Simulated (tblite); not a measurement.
## Geometry relaxation of C₅H₄OSSi

System: C₅H₄OSSi.
Method: GFN2-xTB geometry optimisation, gas phase (tblite 0.8.0).

It belongs to a series of runs on one base structure; here: H on Si replaced by CHO.

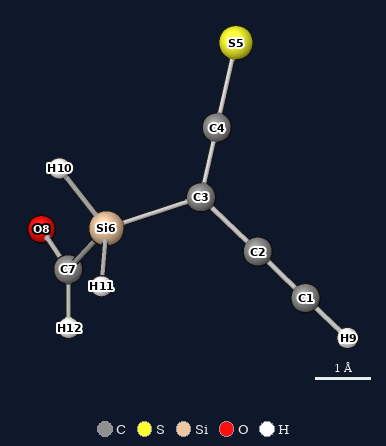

The starting structure (ball-and-stick view, seen at a tilt; atoms are numbered from 1 in the order of the input). Bond lengths as drawn: C–C 1.22 to 1.43 Å, C–H 1.06 to 1.08 Å, C–O 1.20 Å, C–S 1.60 Å, C–Si 1.83 Å and H–Si 1.47 to 1.49 Å.

## The input
```
{"job": {"kind": "relax", "xc": "GFN2-xTB", "basis": "xTB"}, "charge": 0, "multiplicity": 1}
C      2.563300     0.951100    -0.694400
C      1.409800     0.926700    -0.304300
C      0.054300     0.885200     0.161900
C     -0.712500     1.956700     0.093900
S     -1.637600     3.265100     0.032500
Si    -0.583000    -0.707600     0.811100
C     -0.982800    -1.895800    -0.523400
O     -2.064500    -1.821000    -1.034900
H      3.557000     0.981600    -1.059800
H     -1.754000    -0.497200     1.668000
H      0.428600    -1.390600     1.661200
H     -0.277400    -2.654700    -0.837800
```

The first line tells a small driver script what to run in tblite; the rest is the geometry in Å.

Run on 1 CPU thread, shared host.

Launched with:
```bash
OMP_NUM_THREADS=1 python <driver script> task.json out
```

## Log
```
step      E/eV     max force
  0    -587.88002    2.733
  1    -588.04669    3.129
  2    -588.06185    3.434
  3    -588.13842    1.490
  4    -588.15467    0.791
  5    -588.16895    0.344
  6    -588.18131    0.278
  7    -588.18743    0.267
  8    -588.19081    0.228
  9    -588.19294    0.155
 10    -588.19495    0.139
 11    -588.19722    0.139
 12    -588.19922    0.187
 13    -588.20108    0.154
 14    -588.20218    0.112
 15    -588.20293    0.104
 16    -588.20354    0.075
 17    -588.20414    0.082
 18    -588.20466    0.069
 19    -588.20514    0.080
 20    -588.20575    0.076
 21    -588.20658    0.124
 22    -588.20752    0.128
 23    -588.20843    0.083
 24    -588.20926    0.079
 25    -588.21016    0.087
 26    -588.21132    0.123
 27    -588.21263    0.123
 28    -588.21378    0.115
 29    -588.21470    0.077
 30    -588.21551    0.075
 31    -588.21613    0.057
 32    -588.21653    0.070
 33    -588.21688    0.062
 34    -588.21733    0.064
 35    -588.21793    0.080
 36    -588.21844    0.056
 37    -588.21876    0.050
 38    -588.21902    0.042
 39    -588.21942    0.072
 40    -588.22010    0.102
 41    -588.22088    0.097
 42    -588.22138    0.056
 43    -588.22172    0.055
 44    -588.22194    0.042
 45    -588.22251    0.065
 46    -588.22318    0.118
 47    -588.22407    0.160
 48    -588.22481    0.138
 49    -588.22567    0.095
 50    -588.22663    0.079
 51    -588.22766    0.070
 52    -588.22811    0.201
 53    -588.22275    0.659
 54    -588.22871    0.086
 55    -588.22899    0.065
 56    -588.22759    0.496
 57    -588.23025    0.045
 58    -588.23076    0.040
 59    -588.23154    0.127
 60    -588.23181    0.044
 61    -588.23209    0.039
 62    -588.23229    0.081
 63    -588.23279    0.095
 64    -588.23337    0.098
 65    -588.23392    0.030
 66    -588.23423    0.093
 67    -588.23439    0.110
 68    -588.23463    0.078
 69    -588.23481    0.047
 70    -588.23501    0.028
 71    -588.23516    0.027
 72    -588.23531    0.050
 73    -588.23544    0.039
 74    -588.23567    0.078
 75    -588.23587    0.050
 76    -588.23640    0.082
 77    -588.23658    0.051
 78    -588.23695    0.061
 79    -588.23723    0.044
 80    -588.23771    0.077
 81    -588.23836    0.077
 82    -588.23828    0.324
 83    -588.23954    0.131
 84    -588.24005    0.062
 85    -588.23926    0.435
 86    -588.24058    0.060
 87    -588.24073    0.029
 88    -588.24087    0.085
 89    -588.24095    0.029
 90    -588.24108    0.037
 91    -588.24133    0.106
 92    -588.24163    0.123
 93    -588.24196    0.054
 94    -588.24211    0.043
 95    -588.24232    0.037
 96    -588.24240    0.034
 97    -588.24253    0.057
 98    -588.24263    0.061
 99    -588.24275    0.047
100    -588.24282    0.026
101    -588.24287    0.014
102    -588.24290    0.010
103    -588.24292    0.011
104    -588.24294    0.015
105    -588.24299    0.042
106    -588.24307    0.040
107    -588.24327    0.042
108    -588.24406    0.181
109    -588.24467    0.058
110    -588.24571    0.112
111    -588.24691    0.165
112    -588.24733    0.073
113    -588.24787    0.113
114    -588.24835    0.062
115    -588.24871    0.052
116    -588.24935    0.068
117    -588.24982    0.107
118    -588.25038    0.208
119    -588.25121    0.101
120    -588.25177    0.162
121    -588.25238    0.066
122    -588.25273    0.071
123    -588.25314    0.085
124    -588.25353    0.086
125    -588.25381    0.036
126    -588.25408    0.034
127    -588.25419    0.063
128    -588.25433    0.047
129    -588.25449    0.035
130    -588.25476    0.039
131    -588.25501    0.054
132    -588.25520    0.037
133    -588.25528    0.042
134    -588.25544    0.032
135    -588.25551    0.024
136    -588.25564    0.029
137    -588.25568    0.024
138    -588.25573    0.022
139    -588.25578    0.023
140    -588.25583    0.027
141    -588.25589    0.024
142    -588.25596    0.032
143    -588.25601    0.025
144    -588.25607    0.031
145    -588.25615    0.030
146    -588.25626    0.029
147    -588.25640    0.035
148    -588.25652    0.027
149    -588.25609    0.080
150    -588.25662    0.031
151    -588.25665    0.009
```

## Trajectory as extended XYZ (Å, eV, eV/Å), 9 of the 152 frames kept, from step=0 to step=151
```
12
Properties=species:S:1:pos:R:3:forces:R:3 step=0 energy=-587.88002
C     2.5633    0.9511   -0.6944   -1.4510  -0.0310   0.4380
C     1.4098    0.9267   -0.3043    1.0190   0.0320  -0.3600
C     0.0543    0.8852    0.1619    0.7100   1.8330  -0.8330
C    -0.7125    1.9567    0.0939   -0.7450   1.3320  -0.0990
S    -1.6376    3.2651    0.0325    1.3380  -2.0190   0.1260
Si   -0.5830   -0.7076    0.8111    0.2910  -0.2450   2.7060
C    -0.9828   -1.8958   -0.5234   -0.3290  -0.3440  -0.7590
O    -2.0645   -1.8210   -1.0349   -0.8550  -0.2760  -0.6810
H     3.5570    0.9816   -1.0598   -0.3820  -0.0210   0.1740
H    -1.7540   -0.4972    1.6680   -0.0530   0.0800  -0.2230
H     0.4286   -1.3906    1.6612    0.0040   0.2390  -0.1900
H    -0.2774   -2.6547   -0.8378    0.4540  -0.5810  -0.3010
12
Properties=species:S:1:pos:R:3:forces:R:3 step=19 energy=-588.20514
C     2.5464    0.9360   -0.7017    0.0230  -0.0200   0.0000
C     1.4144    0.9052   -0.3021   -0.0070   0.0060  -0.0240
C     0.0840    0.8995    0.1588    0.0070   0.0290  -0.0010
C    -0.6822    1.9528    0.0922    0.0150   0.0170  -0.0290
S    -1.6476    3.1697    0.0576   -0.0420  -0.0130   0.0200
Si   -0.5888   -0.7126    0.9149    0.0100   0.0120   0.0010
C    -1.0259   -1.8882   -0.5500   -0.0410  -0.0460  -0.0010
O    -2.0898   -1.8709   -1.1123   -0.0220   0.0350   0.0110
H     3.5364    0.9626   -1.0454    0.0020  -0.0200   0.0020
H    -1.7989   -0.4211    1.6732   -0.0100  -0.0060   0.0060
H     0.5113   -1.3143    1.6696   -0.0100  -0.0240   0.0270
H    -0.2581   -2.6194   -0.8808    0.0740   0.0290  -0.0120
12
Properties=species:S:1:pos:R:3:forces:R:3 step=38 energy=-588.21902
C     2.5647    0.8466   -0.7180   -0.0190  -0.0190   0.0280
C     1.4279    0.8929   -0.3312   -0.0070  -0.0320   0.0020
C     0.1026    0.9149    0.1354    0.0100   0.0110   0.0390
C    -0.7043    1.9367    0.0852   -0.0060   0.0100  -0.0220
S    -1.7929    3.0469    0.1153    0.0130   0.0190  -0.0080
Si   -0.5899   -0.6773    0.9381    0.0030   0.0150  -0.0280
C    -0.9926   -1.8251   -0.5549    0.0050   0.0140  -0.0320
O    -2.0849   -1.8962   -1.0552   -0.0180  -0.0210   0.0170
H     3.5604    0.8202   -1.0459   -0.0190   0.0120  -0.0160
H    -1.8098   -0.3591    1.6675   -0.0120  -0.0110   0.0060
H     0.4783   -1.2857    1.7292    0.0260  -0.0060   0.0170
H    -0.1583   -2.4156   -0.9915    0.0210   0.0080  -0.0030
12
Properties=species:S:1:pos:R:3:forces:R:3 step=57 energy=-588.23025
C     2.5251    0.7441   -0.7049    0.0180   0.0080  -0.0310
C     1.4021    0.8713   -0.2978   -0.0310  -0.0320   0.0040
C     0.0856    0.9407    0.1875   -0.0180   0.0040  -0.0130
C    -0.7117    1.9654    0.0925   -0.0040   0.0040  -0.0080
S    -1.7894    3.0863    0.0590    0.0090   0.0270   0.0170
Si   -0.6019   -0.6646    0.9655    0.0010  -0.0100   0.0110
C    -0.9374   -1.7701   -0.5732   -0.0050  -0.0100   0.0030
O    -2.0414   -2.0780   -0.9405   -0.0080  -0.0230  -0.0040
H     3.4992    0.6694   -1.0848    0.0150   0.0140   0.0210
H    -1.8503   -0.4167    1.6742    0.0150   0.0220   0.0080
H     0.4780   -1.2494    1.7621   -0.0140  -0.0080   0.0020
H    -0.0568   -2.0991   -1.1659    0.0220   0.0030  -0.0100
12
Properties=species:S:1:pos:R:3:forces:R:3 step=76 energy=-588.23640
C     2.4990    0.7151   -0.7108    0.0000  -0.0080  -0.0250
C     1.3700    0.8387   -0.3189   -0.0010   0.0130   0.0130
C     0.0563    0.9346    0.1725   -0.0010   0.0140   0.0040
C    -0.7054    1.9880    0.0998    0.0020   0.0240  -0.0040
S    -1.7249    3.1641    0.0856    0.0320  -0.0360   0.0140
Si   -0.6285   -0.6626    0.9680   -0.0080  -0.0030  -0.0040
C    -0.9103   -1.7743   -0.5781   -0.0770  -0.0060  -0.0270
O    -1.9637   -2.2782   -0.8719    0.0650   0.0080   0.0300
H     3.4781    0.6285   -1.0763   -0.0070   0.0110   0.0100
H    -1.8729   -0.3993    1.6788    0.0050  -0.0080  -0.0130
H     0.4403   -1.2491    1.7799   -0.0160   0.0140  -0.0020
H    -0.0369   -1.9061   -1.2546    0.0070  -0.0220   0.0040
12
Properties=species:S:1:pos:R:3:forces:R:3 step=94 energy=-588.24211
C     2.4955    0.7151   -0.7457    0.0000   0.0160   0.0010
C     1.3736    0.8448   -0.3354   -0.0010   0.0080   0.0020
C     0.0627    0.9575    0.1602    0.0010  -0.0150   0.0030
C    -0.6495    2.0473    0.1661   -0.0040  -0.0130  -0.0300
S    -1.6314    3.2525    0.2230    0.0090   0.0090   0.0190
Si   -0.6814   -0.6337    0.9088    0.0040  -0.0020   0.0140
C    -0.8900   -1.8357   -0.5827    0.0420   0.0110   0.0020
O    -1.8376   -2.5633   -0.7216   -0.0230  -0.0100  -0.0120
H     3.4774    0.6390   -1.1058   -0.0140  -0.0160  -0.0030
H    -1.9642   -0.3566    1.5426    0.0000  -0.0070  -0.0130
H     0.3214   -1.2155    1.8055   -0.0040   0.0100   0.0050
H    -0.0754   -1.8521   -1.3410   -0.0090   0.0080   0.0120
12
Properties=species:S:1:pos:R:3:forces:R:3 step=113 energy=-588.24787
C     2.4068    0.6269   -0.8545    0.0080  -0.0080  -0.0080
C     1.3147    0.8114   -0.3877    0.0240  -0.0270  -0.0120
C     0.0342    0.9755    0.1704    0.0120  -0.0400  -0.0010
C    -0.6054    2.1044    0.2675   -0.0290   0.0230  -0.0040
S    -1.5069    3.3608    0.4382    0.0090  -0.0010   0.0090
Si   -0.7635   -0.6018    0.8946   -0.0070   0.0030   0.0520
C    -0.7372   -1.8520   -0.5776   -0.0310  -0.0320  -0.0050
O    -1.5369   -2.7440   -0.6985    0.0720   0.0830   0.0250
H     3.3626    0.4899   -1.2668   -0.0530   0.0180   0.0200
H    -2.1250   -0.3445    1.3576    0.0380  -0.0050  -0.0640
H     0.0972   -1.0995    1.9761   -0.0120  -0.0140  -0.0750
H     0.0605   -1.7277   -1.3453   -0.0310   0.0000   0.0620
12
Properties=species:S:1:pos:R:3:forces:R:3 step=132 energy=-588.25520
C     2.3055    0.5683   -0.9999    0.0310   0.0050  -0.0020
C     1.2540    0.7890   -0.4623   -0.0230   0.0000   0.0090
C     0.0158    0.9968    0.1721    0.0310  -0.0070  -0.0180
C    -0.5230    2.1555    0.4189    0.0010   0.0330  -0.0090
S    -1.3117    3.4491    0.7722    0.0030  -0.0120  -0.0010
Si   -0.8848   -0.5508    0.8261    0.0090  -0.0150   0.0300
C    -0.5711   -1.8934   -0.5187    0.0280   0.0000  -0.0090
O    -1.2159   -2.9066   -0.5829   -0.0190  -0.0050   0.0020
H     3.2329    0.4051   -1.4624   -0.0280   0.0070   0.0000
H    -2.3114   -0.2952    0.9881   -0.0060  -0.0030  -0.0020
H    -0.2419   -0.9955    2.0673   -0.0200  -0.0070  -0.0010
H     0.2528   -1.7230   -1.2445   -0.0070   0.0050   0.0020
12
Properties=species:S:1:pos:R:3:forces:R:3 step=151 energy=-588.25665
C     2.2587    0.5756   -1.1039   -0.0080   0.0030   0.0020
C     1.2336    0.7807   -0.5117    0.0090  -0.0020   0.0000
C     0.0306    0.9947    0.1842    0.0020  -0.0020  -0.0020
C    -0.4405    2.1591    0.5284    0.0020   0.0000  -0.0010
S    -1.1599    3.4525    1.0059   -0.0010   0.0030  -0.0010
Si   -0.9690   -0.5227    0.7645   -0.0010  -0.0030   0.0020
C    -0.4703   -1.9300   -0.4513   -0.0030  -0.0070  -0.0010
O    -1.0413   -2.9887   -0.4619    0.0050   0.0070   0.0000
H     3.1560    0.4151   -1.6219   -0.0020   0.0010   0.0000
H    -2.4035   -0.2651    0.6739   -0.0040   0.0030  -0.0010
H    -0.5674   -0.9167    2.1175    0.0000  -0.0020   0.0070
H     0.3743   -1.7551   -1.1499    0.0010  -0.0010  -0.0050
```

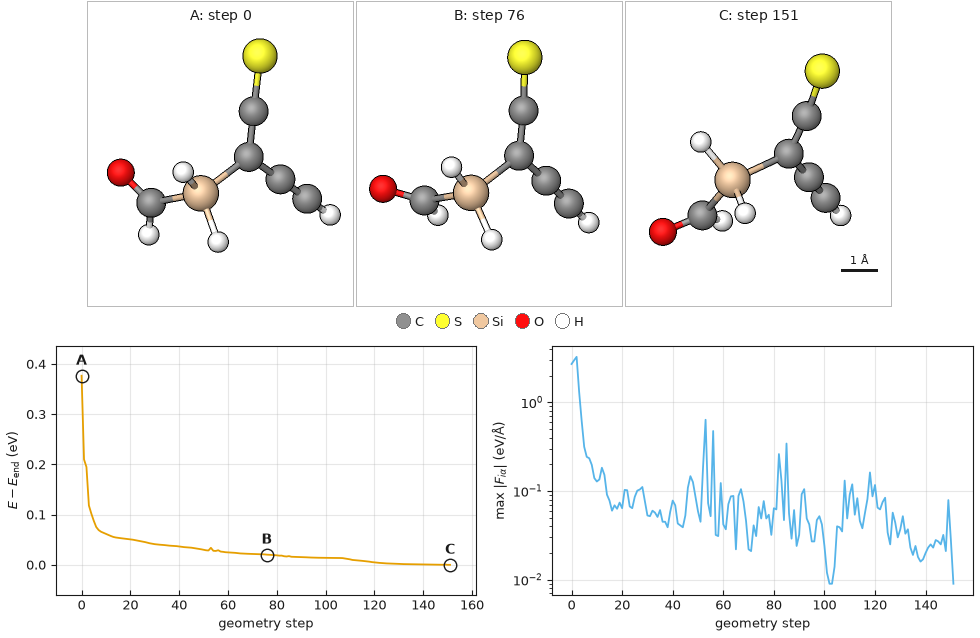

Frames of the relaxation (ball-and-stick view, seen at a tilt) above the curves, on which the letters mark them (steps are counted from 0).

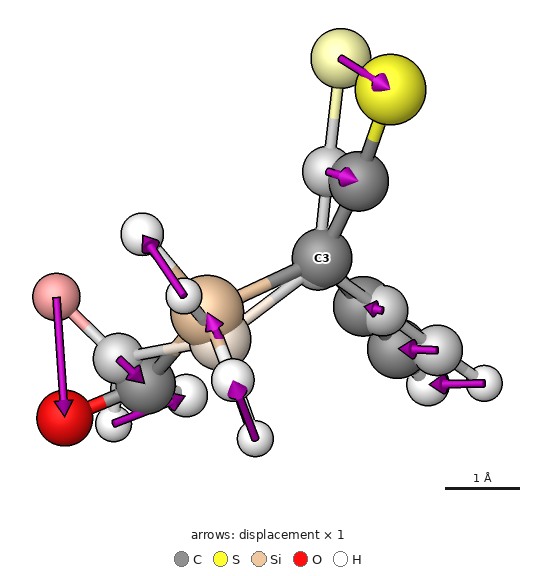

Start (faint) and end (solid) with the displacements as pink arrows, at true length (ball-and-stick view, seen at a tilt). The two geometries are laid on each other by the best rigid fit. The energy falls by 0.377 eV in 151 geometry steps. Largest force component: 2.7 eV/Å at the start, 0.009 eV/Å at the end. O8 moves most after the best rigid fit: 1.66 Å. By element the largest moves are O 1.66 Å, H 1.22 Å, S 1.10 Å, C 0.61 Å, Si 0.43 Å. Among the contacts that change: Si6–C7 1.831 → 1.925 Å, C3–Si6 1.834 → 1.907 Å, C4–S5 1.604 → 1.555 Å, C2–C3 1.434 → 1.406 Å. Among the angles that change: C3–Si6–C7 112.4° → 104.7°, C3–C4–S5 179.2° → 172.8°, H10–Si6–H11 106.0° → 112.0°. (Atoms are counted from 1 in the order of the input.)

## Key numbers

| quantity | value |
| --- | --- |
| outcome | converged |
| total energy | −588.2566 eV |
| wall time | 1.8 s |
| peak memory | 0.18 GiB |

Hardware: one thread of Arm Neoverse N1. The machine was shared with other jobs.
